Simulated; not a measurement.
## Ti2CO2 MXene bilayer, AB: dipole of the cell against applied field, fitted and tested on a withheld row

System: Ti2CO2 MXene bilayer, AB, 4 O, 4 Ti and 2 C in the cell. Cell as run: a = 3.013, b = 3.013, c = 29.872 Å, angles 90.0, 90.0, 120.0°, 10 atoms. From the study “Ti2CO2 MXene bilayer (AB) in a perpendicular field”.

Method: plane-wave DFT, r2SCAN-D4, built-in PAW; response to a field along the normal, atoms held. Semilocal functionals give gaps that are too small, and excitons are not included.

Results; the value marked ? is withheld:

```tsv
applied field (V/Å)	dipole of the cell (e·Å)
-0.25	-0.1243
-0.03	-0.0143
0	0.0000
0.03	0.0143
0.15	?
0.25	0.1243
```

Q: Fit the rows given and predict the dipole of the cell at applied field = 0.15 V/Å.

**Law.** In a weak field the induced dipole is proportional to the field, so the points should lie on a straight line whose intercept is the permanent dipole. In symbols, p = c0 + c1 F, with dipole of the cell in e·Å.

**Fit.** Least squares on 5 rows: the means are 0 for F and 0 for the value; the sums about the means are Sxx = 0.1268 and Sxy = 0.063008. So c1 = Sxy/Sxx = 0.496909 and c0 = 0 − c1 × 0 = 0.

```tsv
applied field (V/Å)	computed	fit	computed − fit
-0.25	-0.1243	-0.12423	-0.00007
-0.03	-0.0143	-0.01491	0.00061
0	0.0000	0.00000	0.00000
0.03	0.0143	0.01491	-0.00061
0.25	0.1243	0.12423	0.00007
```

The slope, 0.497 e Å²/V, is the response of the cell; times 14.40 eV Å it is a polarisability volume α of 7.16 Å³. Over the cell's area of 7.863 Å², 4πα/A = 11.4 Å, which in a slab model is d (1 − 1/ε).

**Prediction.** At applied field = 0.15 V/Å the law predicts 0.07454 e·Å. The computed value is 0.0730 e·Å, 0.00154 below the prediction (2.1 % of it). The row lies between fitted rows, so this is an interpolation. The miss is 4 times the rms residual of the fit, 0.00039.

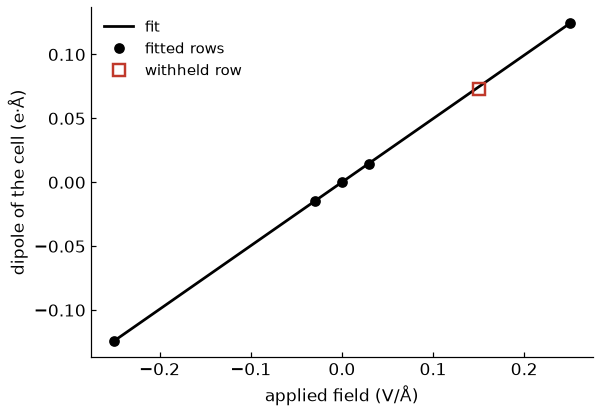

The rows, the fitted law and the withheld row.

Measured cost of this study's runs, whether or not they are used above (r2SCAN-D4, Ti2CO2, 10 atoms, k-mesh 18×18×1, cutoff 500 eV), all on 4 threads of Arm Neoverse V1, shared host:

| run | runs | wall time |
| --- | --- | --- |
| SCF, bands and DOS | 2 | 83 to 89 s each |
| SCF and bands | 4 | 58 to 62 s each |

[Logs are printed without paths, hosts, clocks, repeated set-up lines and the standing remarks that a program may print on its own settings, such as how far it seeks lower states.]

[Hosts, paths, dates, database ids (printed as entryN), source tags and the programs' standing remarks are cut or masked in the printed files.]

[Maps of the electrostatic potential energy from the program leave out the sawtooth potential of an applied field or a dipole correction, so their vacuum need not be flat; planar profiles and work functions include it.]
